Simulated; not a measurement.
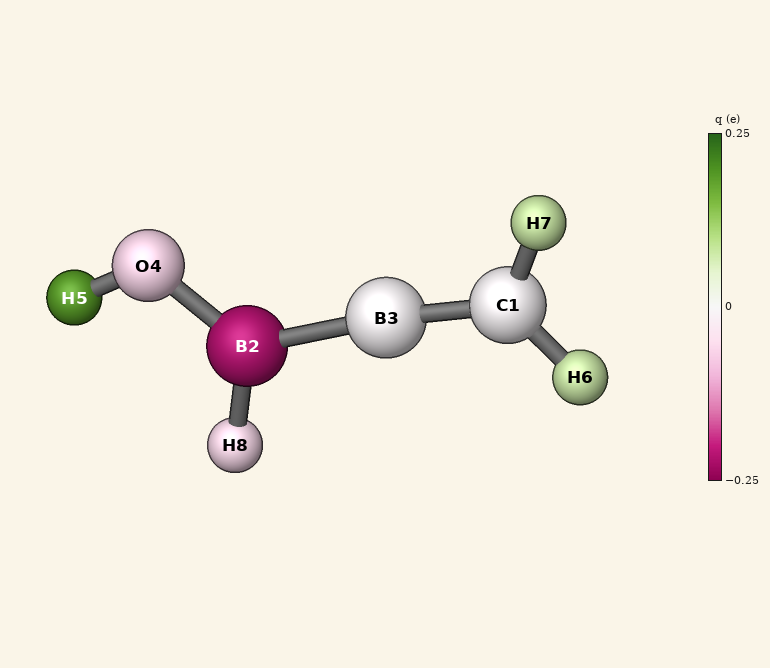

Atoms are coloured by their Mulliken charges. The geometry was computed by an optimisation with PBE-D4/def2-SVP. No frequency run is at hand to confirm it as a minimum. Level of theory: RKS PBE-D4/def2-SVP.

Give the Mulliken charges atom by atom.

| atom | value (e) |
| --- | --- |
| C1 | −0.01 |
| B2 | −0.21 |
| B3 | −0.01 |
| O4 | −0.06 |
| H5 | 0.19 |
| H6 | 0.08 |
| H7 | 0.08 |
| H8 | −0.05 |

Mulliken values depend strongly on the basis set and can even reverse the polarity of a bond.

The run behind this (8 atoms in its input) needed 48 s of wall time on 2 threads of Intel Xeon at 2.6 GHz. The host was shared, so the time is rough. The program was a development build.
